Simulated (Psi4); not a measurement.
# M06-2X/6-31G(d) (spherical functions) run of C2F6 (hexafluoroethane)

What is the vertical singlet–triplet gap of C2F6 (hexafluoroethane) at M06-2X/6-31G* (spherical functions)? 

The results are computed with Psi4 1.11.

1 further run of the same task is left out (it didn't finish).

### 1 The structure to begin with

C2F6: 8 atoms, total charge 0, spin state singlet. As SMILES, `FC(F)(F)C(F)(F)F`. The coordinates come from a PBE0-D4/def2-TZVP relaxation.

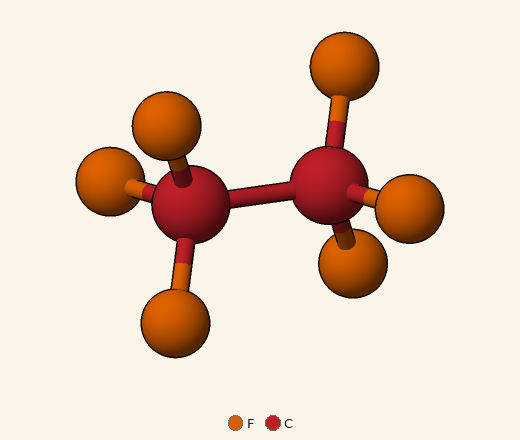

Viewed from a chosen angle; fluorine orange, carbon red.

### 2 A single-point energy at M06-2X/6-31G(d) (spherical functions)

Contents of c2f6.py:

```python
import psi4

psi4.set_memory(2200000000)
psi4.set_num_threads(1)
psi4.set_output_file('run.log', False)

m = psi4.geometry("""
0 1
F      2.01363547    -1.44991127     2.17696450
C      1.25222702    -0.75078819    -0.10376486
F      3.01613518     0.68272025    -1.15447148
F      0.90434733    -2.79038849    -1.51408637
C     -1.25226481     0.75073150     0.10372707
F     -0.90139936     2.79617105     1.50490230
F     -2.01951251     1.44034925    -2.17790936
F     -3.01316831    -0.67888411     1.16465711
units bohr
symmetry c1
no_reorient
no_com
""")

psi4.set_options({
    'puream': True,
    'e_convergence': 1e-09,
    'd_convergence': 1e-08,
    'scf_type': 'pk',
    'dft_radial_points': 99,
    'dft_spherical_points': 590,
})

energy_value, wavefunction = psi4.energy('m06-2x/6-31G*', return_wfn=True)
psi4.oeprop(wavefunction, 'MULLIKEN_CHARGES', 'WIBERG_LOWDIN_INDICES', 'QUADRUPOLE', title='M06-2X')
print(f'm06-2x/6-31G* energy: {energy_value:.10f} Eh')
for k, v in sorted(psi4.core.scalar_variables().items()):
    print(f'{k:45s} {v:18.10f}')
```

On the command line:

```
python c2f6.py
```

run.log:

```text
[...]
  Running in c1 symmetry.
[...]
  Nuclear repulsion =  464.042411905118286
[...]
  Multiplicity = 1
[...]
  Nalpha       = 33
  Nbeta        = 33
[...]
    Number of basis functions: 112
[...]
   @RKS iter   1:  -674.91338530689382   -1.53572e-01   5.39430e-03 DIIS/ADIIS
[...]
   @RKS iter  10:  -675.03821409900945    0.00000e+00   6.32009e-09 DIIS
[...]
    Orbital Energies [Eh]
    ---------------------
    Doubly Occupied:
       1A    -25.310861     2A    -25.310851     3A    -25.310846
       4A    -25.310842     5A    -25.310826     6A    -25.310818
       7A    -10.828932     8A    -10.828650     9A     -1.504899
      10A     -1.480416    11A     -1.402982    12A     -1.402974
      13A     -1.392379    14A     -1.392371    15A     -0.903546
      16A     -0.804358    17A     -0.750094    18A     -0.729135
      19A     -0.729132    20A     -0.698693    21A     -0.698690
      22A     -0.608499    23A     -0.591519    24A     -0.591517
      25A     -0.583488    26A     -0.583487    27A     -0.559231
      28A     -0.559228    29A     -0.537214    30A     -0.537211
      31A     -0.531458    32A     -0.524267    33A     -0.462155
[...]
  @RKS Final Energy:  -675.03821409900945
   => Energetics <=
    Nuclear Repulsion Energy =            464.0424119051182856
    One-Electron Energy =               -1860.7256297297362835
    Two-Electron Energy =                 756.9221573738948337
    DFT Exchange-Correlation Energy =     -35.2771536482863368
    Empirical Dispersion Energy =           0.0000000000000000
    VV10 Nonlocal Energy =                  0.0000000000000000
    Total Energy =                       -675.0382140990094513
[...]
 Multipole Moments:
 ------------------------------------------------------------------------------------
     Multipole            Electronic (a.u.)      Nuclear  (a.u.)        Total (a.u.)
 ------------------------------------------------------------------------------------
 L = 1.  Multiply by 2.5417464519 to convert [e a0] to [Debye]
 Dipole X            :         -0.0001656            0.0001135           -0.0000521
 Dipole Y            :         -0.0002422            0.0001700           -0.0000722
 Dipole Z            :         -0.0003452            0.0002836           -0.0000616
 Magnitude           :                                                    0.0001083
 L = 2.  Multiply by 1.3450342976 to convert [e a0^2] to [Debye ang]
 Quadrupole XX       :       -300.3508428          270.2754415          -30.0754012
 Quadrupole XY       :         72.1738384          -72.1898029           -0.0159646
[...]
  Mulliken Charges: (a.u.)
   Center  Symbol    Alpha    Beta     Spin     Total
       1     F     4.64612  4.64612  0.00000 -0.29224
       2     C     2.56163  2.56163  0.00000  0.87674
       3     F     4.64614  4.64614  0.00000 -0.29227
       4     F     4.64611  4.64611  0.00000 -0.29223
       5     C     2.56163  2.56163  0.00000  0.87673
       6     F     4.64612  4.64612  0.00000 -0.29225
       7     F     4.64611  4.64611  0.00000 -0.29223
       8     F     4.64613  4.64613  0.00000 -0.29226
   Total alpha = 33.00000, Total beta = 33.00000, Total charge =  0.00000
[...]
```

Standard output:

```text
m06-2x/6-31G* energy: -675.0382140990 Eh
CURRENT ENERGY                                   -675.0382140990
CURRENT REFERENCE ENERGY                         -675.0382140990
DD SOLVATION ENERGY                                 0.0000000000
DFT FUNCTIONAL TOTAL ENERGY                      -675.0382140990
DFT TOTAL ENERGY                                 -675.0382140990
DFT VV10 ENERGY                                     0.0000000000
DFT XC ENERGY                                     -35.2771536483
GRID ELECTRONS ALPHA                               33.0000003175
GRID ELECTRONS BETA                                33.0000003175
GRID ELECTRONS TOTAL                               66.0000006351
NUCLEAR REPULSION ENERGY                          464.0424119051
ONE-ELECTRON ENERGY                             -1860.7256297297
PCM POLARIZATION ENERGY                             0.0000000000
PE ENERGY                                           0.0000000000
SCF ITERATION ENERGY                             -675.0382140990
SCF ITERATIONS                                     10.0000000000
SCF TOTAL ENERGY                                 -675.0382140990
TWO-ELECTRON ENERGY                               756.9221573739
XC GRID RADIAL POINTS                              99.0000000000
XC GRID SPHERICAL POINTS                          590.0000000000
XC GRID TOTAL POINTS                           439537.0000000000
```

Wall time 58 s (1 thread of Intel Xeon Platinum 8375C at 2.90GHz (Ice Lake), shared host); peak memory 0.91 GiB.

### 3 The triplet, same level

Contents of input.json:

```json
{
 "schema_name": "qcschema_input",
 "schema_version": 1,
 "molecule": {
  "schema_name": "qcschema_molecule",
  "schema_version": 2,
  "symbols": ["F", "C", "F", "F", "C", "F", "F", "F"],
  "geometry": [2.01363547, -1.44991127, 2.1769645, 1.25222702, -0.75078819, -0.10376486, 3.01613518, 0.68272025, -1.15447148, 0.90434733, -2.79038849, -1.51408637, -1.25226481, 0.7507315, 0.10372707, -0.90139936, 2.79617105, 1.5049023, -2.01951251, 1.44034925, -2.17790936, -3.01316831, -0.67888411, 1.16465711],
  "molecular_charge": 0,
  "molecular_multiplicity": 3,
  "fix_symmetry": "c1"
 },
 "driver": "energy",
 "model": {
  "method": "m06-2x",
  "basis": "6-31G*"
 },
 "keywords": {
  "reference": "uks",
  "puream": true,
  "e_convergence": 1e-09,
  "d_convergence": 1e-08,
  "scf_type": "pk",
  "dft_radial_points": 99,
  "dft_spherical_points": 590,
  "maxiter": 100,
  "scf_properties": ["MULLIKEN_CHARGES", "QUADRUPOLE", "DIPOLE"]
 }
}
```

On the command line:

```
psi4 --qcschema input.json -n 1 --memory 2200MB
```

stdout:

```text
[...]
  Running in c1 symmetry.
[...]
  Nuclear repulsion =  464.042411905118286
[...]
  Multiplicity = 3
[...]
  Nalpha       = 34
  Nbeta        = 32
[...]
    Number of basis functions: 112
[...]
   @UKS iter   1:  -674.50759870269110    2.52215e-01   4.91492e-03 ADIIS/DIIS
[...]
   @UKS iter  24:  -674.61415920818717   -9.09495e-12   6.85001e-09 DIIS
[...]
   @S^2 Observed:                2.004443182E+00
[...]
    Orbital Energies [Eh]
    ---------------------
    Alpha Occupied:
       1A    -25.321899     2A    -25.321872     3A    -25.321842
       4A    -25.321809     5A    -25.308431     6A    -25.308412
       7A    -10.823153     8A    -10.822779     9A     -1.512524
      10A     -1.488046    11A     -1.413676    12A     -1.411833
      13A     -1.403073    14A     -1.401568    15A     -0.927689
      16A     -0.812213    17A     -0.758184    18A     -0.747821
      19A     -0.740352    20A     -0.710361    21A     -0.706667
      22A     -0.624401    23A     -0.606893    24A     -0.604859
      25A     -0.596562    26A     -0.596143    27A     -0.567166
      28A     -0.564697    29A     -0.547102    30A     -0.546066
      31A     -0.539109    32A     -0.532490    33A     -0.494046
      34A     -0.039372
[...]
  @UKS Final Energy:  -674.61415920818717
   => Energetics <=
    Nuclear Repulsion Energy =            464.0424119051182856
    One-Electron Energy =               -1860.3116105148437782
    Two-Electron Energy =                 756.9267916473725109
    DFT Exchange-Correlation Energy =     -35.2717522458342430
    Empirical Dispersion Energy =           0.0000000000000000
    VV10 Nonlocal Energy =                  0.0000000000000000
    Total Energy =                       -674.6141592081871750
[...]
 Multipole Moments:
 ------------------------------------------------------------------------------------
     Multipole            Electronic (a.u.)      Nuclear  (a.u.)        Total (a.u.)
 ------------------------------------------------------------------------------------
 L = 1.  Multiply by 2.5417464519 to convert [e a0] to [Debye]
 Dipole X            :          0.0000473           -0.0000131            0.0000341
 Dipole Y            :          0.0000669           -0.0000197            0.0000472
 Dipole Z            :          0.0002176           -0.0000148            0.0002028
 Magnitude           :                                                    0.0002110
 L = 2.  Multiply by 1.3450342976 to convert [e a0^2] to [Debye ang]
 Quadrupole XX       :       -299.7926096          270.2754415          -29.5171680
 Quadrupole XY       :         71.5062338          -72.1898029           -0.6835691
[...]
  Mulliken Charges: (a.u.)
   Center  Symbol    Alpha    Beta     Spin     Total
       1     F     4.67324  4.57372  0.09952 -0.24696
       2     C     2.94643  2.33946  0.60697  0.71411
       3     F     4.70713  4.51312  0.19401 -0.22025
       4     F     4.67321  4.57369  0.09952 -0.24690
       5     C     2.94642  2.33946  0.60696  0.71412
       6     F     4.67333  4.57358  0.09975 -0.24691
       7     F     4.67312  4.57384  0.09929 -0.24696
       8     F     4.70711  4.51313  0.19398 -0.22024
   Total alpha = 34.00000, Total beta = 32.00000, Total charge =  0.00000
[...]
```

The result, in JSON:

```text
{
 "driver": "energy",
 "model": {
  "method": "m06-2x",
  "basis": "6-31G*"
 },
 "success": true,
 "return_result": -674.6141592081872,
 "properties": {
  "calcinfo_nbasis": 112,
  "calcinfo_nmo": 112,
  "calcinfo_nalpha": 34,
  "calcinfo_nbeta": 32,
  "calcinfo_natom": 8,
  "nuclear_repulsion_energy": 464.0424119051183,
  "return_energy": -674.6141592081872,
  "scf_one_electron_energy": -1860.3116105148438,
  "scf_two_electron_energy": 756.9267916473725,
  "scf_xc_energy": -35.27175224583424,
  "scf_dipole_moment": [3.413113049316463e-05, 4.722799342637973e-05, 0.00020283604149928802],
  "scf_total_energy": -674.6141592081872,
  "scf_iterations": 24
 }
}
```

It took 3.2 min on 1 thread of Intel Xeon Platinum 8375C at 2.90GHz (Ice Lake), shared host; peak memory 0.91 GiB.

### 4 Results

At M06-2X/6-31G* (spherical functions):

| quantity | value |
| --- | --- |
| singlet: total energy | -675.03821 Eh |
| singlet: dipole moment | 0.00 D |
| singlet: HOMO energy | -12.58 eV |
| singlet: LUMO energy | 4.20 eV |
| singlet: HOMO–LUMO gap | 16.78 eV |
| triplet: total energy | -674.61416 Eh |
| triplet: dipole moment | 0.00 D |
| triplet: HOMO energy (highest over α and β) | -1.07 eV |
| triplet: ⟨S²⟩ | 2.004 |
| vertical energy of the triplet above the singlet | 11.539 eV |

At this shape the triplet lies 11.54 eV (266 kcal/mol) above the singlet. Mulliken charges (singlet) run from -0.29 on F3 to +0.88 on C2.
